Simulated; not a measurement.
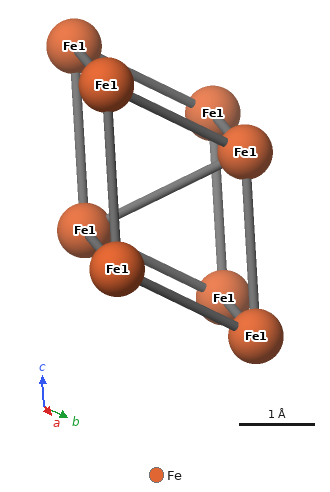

*The structure (ball-and-stick view of the cell of the calculation, seen slightly off an axis; atoms are numbered from 1 in the order of the input). An atom can appear more than once, as a periodic image.*

Near neighbours in the periodic cell (some may lie outside the picture): Fe has 8 Fe at 2.49 Å.

Single-point calculation of Fe

Fe (1 atom in the cell), computed with DFT PBE, scalar-relativistic, plane waves, PAW, spin-polarised.

Figures and captions count atoms from 1; the log counts them from 0 in places.

## Input
```yaml
crystal:
  lattice:
    - [-1.4350019627, 1.4350019627, 1.4350019627]
    - [1.4350019627, -1.4350019627, 1.4350019627]
    - [1.4350019627, 1.4350019627, -1.4350019627]
  atoms:
    - { symbol: Fe, position: [0.0, 0.0, 0.0], spin: 2.5 }
basis:
  ecutwfc: 420
  ecutrho_ratio: 4
kpoints:
  mp_grid: { grid: [16, 16, 16] }
hamiltonian:
  xc: pbe
scf:
  occupations: { method: gaussian, width: 0.05 }
output:
  forces: true
  stress: true
  eigenvalues: true
  populations: true
magnetization:
  spin_polarized: true
```

Machine: 4 threads of Arm Neoverse V1, 24 GiB of memory available, shared host.

Launch command:
```bash
dft run input.yaml --threads 4 --pin off --max-ram 9216MiB --backend cpu --events-out ev --progress --plain --runs-dir out
```

## Output
```
Engine: dft, aarch64-unknown-linux-gnu
Pseudopotentials: kind: paw
Pseudopotential: Fe, paw, valence charge 16, recommended cutoff 420 eV (normal), Fe.paw
Functional definition: PBE
  parameter kappa = 0.804
  parameter beta = 0.06672455060314922
  exchange = pbe_x(kappa = kappa, mu = beta*pi^2/3)
  correlation = pbe_c(beta = beta)
Crystal: 1 atoms, lattice volume = 11.820 Å³
Basis set: ecut = 420 eV, 225 PW (Γ), exchange–correlation on 36×36×36 points (8 copies of the dense FFT grid, shifted against one another)
Bands: 14, of which v1, the nominal top of the filled ones, is band 8 counted from 1 (7 counted from 0)
Symmetry: 48 space group operations
Space group: Im-3m (ITA 229), of the structure as read, at distance tolerance 2.3e-5 Å
Magnetic group: BNS 229.140 (UNI 1642), of the structure as read, at distance tolerance 2.3e-5 Å
k-points: 145 of 4096
Non-local potential: Fe, projectors of the file, l = 0: 3, l = 1: 2, l = 2: 3, l = 3: 1
PAW form: soft (Blöchl's): semilocal exchange-correlation on the pseudo side does not see the compensation charge
PAW one-centre angular grid: Fe, 590 points (default); XC on 64 Gauss nodes
Initial density: superposition of atomic densities (chi_scale 0.1, normalization cell)
Starting moments: Σ|m| = 2.5 μB on 1 of 1 site
Initial wavefunctions: pseudopotential atomic-orbital guess
Functional: x = pbe(κ = 0.804, μ = 0.2195149727645171), c = pbe(β = 0.06672455060314922)
SCF iter   1: F=—  HF=-4480.537900 eV  |F-HF|=—  |Δ(HF+E_count)|=         —  Δρ=8.01e-2 (↑8.01e-2 ↓6.90e-2)  dr2=1.53e0  dr2_m=8.57e-2  M=2.099 μB ∫|m|=2.136 μB  β_m=0.30  ethr=3.10e-3  ⟨swp⟩=4.6  Hψ=19267  notcnv=0
Mixer restart at iter 1: flushing history
preconditioner: auto → none  [metal: Δε(μ)=0.009 eV  Ē_g=14.057 eV  σ=0.050 eV  W_gap=0.10  n_scr=0 (ndim 8)  ℏωp=30.5 eV  f_vac=0.000  D(μ)=1.97/eV (n_scr^D=42)]
SCF iter   2: F=—  HF=-4479.911679 eV  |F-HF|=—  |Δ(HF+E_count)|=   6.26e-1  Δρ=4.40e-2 (↑4.40e-2 ↓2.28e-2)  dr2=4.96e-2  dr2_m=1.08e-1  M=2.300 μB ∫|m|=2.373 μB  β_m=0.28  ethr=3.10e-3  ⟨swp⟩=3.1  Hψ=10053  notcnv=0  defer=372
SCF iter   3: F=—  HF=-4480.101530 eV  |F-HF|=—  |Δ(HF+E_count)|=   1.90e-1  Δρ=2.24e-2 (↑2.24e-2 ↓2.07e-2)  dr2=4.24e-3  dr2_m=4.67e-2  M=2.256 μB ∫|m|=2.338 μB  β_m=0.64  ethr=3.10e-4  ⟨swp⟩=3.1  Hψ=8078  notcnv=0  defer=378
SCF iter   4: F=—  HF=-4480.453896 eV  |F-HF|=—  |Δ(HF+E_count)|=   3.52e-1  Δρ=1.72e-2 (↑1.72e-2 ↓2.91e-3)  dr2=2.49e-2  dr2_m=8.84e-3  M=2.271 μB ∫|m|=2.386 μB  β_m=0.82  ethr=2.65e-5  ⟨swp⟩=2.6  Hψ=8464  notcnv=0  defer=378
SCF iter   5: F=—  HF=-4480.475022 eV  |F-HF|=—  |Δ(HF+E_count)|=   2.11e-2  Δρ=5.26e-3 (↑5.26e-3 ↓1.56e-3)  dr2=2.89e-3  dr2_m=5.34e-4  M=2.271 μB ∫|m|=2.395 μB  β_m=0.83  ethr=2.65e-5  ⟨swp⟩=2.5  Hψ=8235  notcnv=0  defer=369
SCF iter   6: F=—  HF=-4480.473968 eV  |F-HF|=—  |Δ(HF+E_count)|=   1.05e-3  Δρ=1.60e-3 (↑1.60e-3 ↓1.04e-3)  dr2=2.86e-5  dr2_m=1.87e-4  M=2.268 μB ∫|m|=2.392 μB  β_m=0.91  ethr=1.81e-5  ⟨swp⟩=2.3  Hψ=6081  notcnv=0  defer=365
SCF iter   7: F=—  HF=-4480.473947 eV  |F-HF|=—  |Δ(HF+E_count)|=   2.04e-5  Δρ=1.47e-4 (↑1.26e-4 ↓1.47e-4)  dr2=1.64e-6  dr2_m=1.53e-6  M=2.268 μB ∫|m|=2.394 μB  β_m=0.79  ethr=1.79e-7  ⟨swp⟩=2.6  Hψ=6129  notcnv=0  defer=365
SCF iter   8: F=—  HF=-4480.473952 eV  |F-HF|=—  |Δ(HF+E_count)|=   4.36e-6  Δρ=1.91e-4 (↑1.91e-4 ↓1.63e-4)  dr2=1.20e-7  dr2_m=3.39e-6  M=2.268 μB ∫|m|=2.393 μB  β_m=0.79  ethr=1.02e-8  ⟨swp⟩=2.2  Hψ=6094  notcnv=0  defer=365
SCF iter   9: F=—  HF=-4480.473951 eV  |F-HF|=—  |Δ(HF+E_count)|=   3.25e-7  Δρ=2.42e-5 (↑1.00e-5 ↓2.42e-5)  dr2=9.21e-8  dr2_m=5.86e-9  M=2.268 μB ∫|m|=2.393 μB  β_m=0.90  ethr=7.52e-10  ⟨swp⟩=2.4  Hψ=6300  notcnv=0  defer=365
SCF iter  10: F=-4480.473951 eV  HF=-4480.473951 eV  |F-HF|=1.88e-8  |Δ(HF+E_count)|=   5.16e-8  Δρ=8.99e-6 (↑8.99e-6 ↓7.26e-6)  dr2=2.24e-8  dr2_m=1.62e-10  M=2.268 μB ∫|m|=2.393 μB  ethr=5.76e-10  ⟨swp⟩=5.5  Hψ=15776  notcnv=0
SCF 1 converged in 10 iterations: F = -4480.473951 eV  dr2 = 2.24e-8
  greatest PAW one-centre occupation: 1.001 electrons in one spin orbital (limit 2), on the Fe atom at site 0 (counted from 0), in its partial waves of l = 1
```

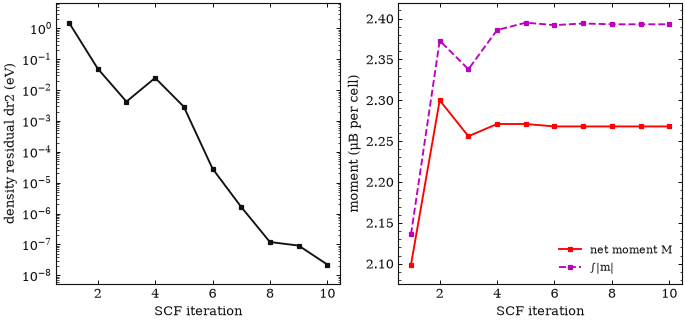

*Convergence of the self-consistent field: density residual dr2 and magnetic moment against the SCF iteration.*

The residual comes down, with one marked jump up, by a factor of about 6, at step 4. The net moment goes from 2.1 to 2.3 μB per cell.

```
SCF converged after 10 iterations
Magnetization: 2.2682 μB (9.1341 up, 6.8659 down)
Absolute magnetization: 2.3930 μB (∫|ρ↑−ρ↓|, with the PAW one-centre terms)
Spin contamination: 0.0414 ħ² per cell (⟨S²⟩ above its minimum at these occupations)
Per-site moments (μB) at R_I (Å): [(2.320305253721712, 1.0252672271974517)]
Free energy (F): -4480.473951 eV
Harris-Foulkes:  -4480.473951 eV  (|F-HF|=1.88e-8)
Internal energy: -4480.472827 eV  (E = F + TS)
E sigma→0 (E₀):  -4480.473389 eV
Entropy (-TS):   -0.001125 eV (-1.125 meV/atom)
Fermi energy:    17.641409 eV
--- Per-component energies (eV) ---
  E_band       = -224.456502
  E_kinetic    = 349.308410
  E_local      = -2112.945019  (includes V_loc(G=0)·N_el)
  E_nonlocal   = 219.039265
  E_hartree    = 885.302094
  E_xc         = -117.471648
  E_vxc        = -151.236996  (∫ρ·V_xc dr)
  E_paw        = -1366.542683  (= ΣΔE_a)
  E_vpaw       = -299.218135  (= ΣTr[D̂ρ^β])
  E_aug_tail   = 0.000788  (compensation charges beyond the density's cutoff)
  E_ewald      = -2337.164033
  E_smearing   = -0.001125  (= −TS)
  E_closure    = -0.000000  (closes the sum)
  Σ components = -4480.473951   (vs F -4480.473951, Δ=0.00e0)
--- Forces (eV/Å), atoms counted from 1 ---
  atom   1  Fe    -0.00000000     0.00000000     0.00000000
  max |Σ_I F_I| component: 9.66e-32 eV/Å
--- Stress (GPa, compression-positive) ---
       -6.457626      -0.000000       0.000000
       -0.000000      -6.457626      -0.000000
       -0.000000      -0.000000      -6.457626
  P = ⅓ Tr σ = -6.4576 GPa (-64.576 kbar)
--- Band table (eV; the first three rows and the last of 290) ---
  k-point 0 ↑: bands = ["-70.4045", "-36.2291", "-36.2291", "-36.2291", "9.3468", "15.4041", "15.4041", "15.4041", "16.5609", "16.5609", "41.6656", "41.6656", "41.6656", "46.8652"]
  k-point 1 ↑: bands = ["-70.4019", "-36.2431", "-36.2338", "-36.2291", "9.5045", "15.3622", "15.4009", "15.4866", "16.5193", "16.5643", "40.7033", "41.4590", "41.5722", "46.1516"]
  k-point 2 ↑: bands = ["-70.3947", "-36.2828", "-36.2471", "-36.2290", "9.9656", "15.2444", "15.3757", "15.7267", "16.4302", "16.5751", "38.4888", "40.6914", "41.3447", "44.7384"]
  k-point 144 ↓: bands = ["-67.5427", "-33.8268", "-33.8268", "-33.8268", "14.8645", "14.8645", "20.0012", "20.0012", "20.0012", "27.4662", "27.4662", "27.4662", "33.9233", "33.9233"]
--- Löwdin populations: 1 site ---
  site symbol       q [e]    m [muB]
     0     Fe     15.7762     2.3401
  spilling = 0.013985 (of n_electrons = 16.000000)
```

## File populations.tsv
```
# site	symbol	l	j	q_up	q_dn
# orbitals = lowdin
# n_electrons = 16.000000
# spilling = 0.013985
0	Fe	0_3S	-	0.993308	0.993621
0	Fe	0_4S	-	0.434954	0.488075
0	Fe	1_3P	-	2.998414	2.998118
0	Fe	2_3D	-	4.631487	2.238258
```

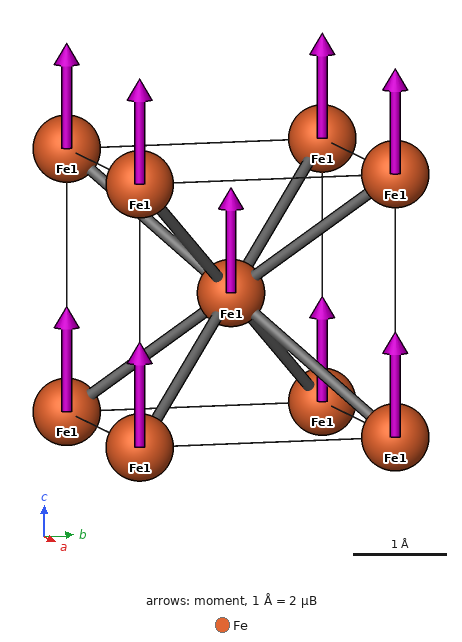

*Magnetic moments of the sites as pink arrows (ball-and-stick view of the cell 2 times as large as that of the calculation, set on its symmetry axes, seen slightly off an axis; atoms are numbered from 1 in the order of the input); small moments hardly show. The run is collinear, so the axis drawn is arbitrary.*

Site moments: Fe1 (2.32 μB). They are counted near the atoms and needn't add up to the moment of the cell.

## Results in brief

```tsv
quantity	value
outcome	converged
space group (tolerance 0.01 Å)	Im-3m (229)
electrons treated	16
free energy	−4480.4740 eV
Fermi energy	17.641 eV
gap on the k-point mesh	none (metallic)
net moment of the cell	2.27 μB
integrated absolute moment	2.39 μB
pressure	−6.46 GPa
largest force (length of the vector)	under 0.001 eV/Å
wall time	2.1 s (CPU time 6.3 s)
peak memory	0.31 GiB
```

The cell is under a tension of 6.5 GPa at this level, so it is not at its equilibrium volume.
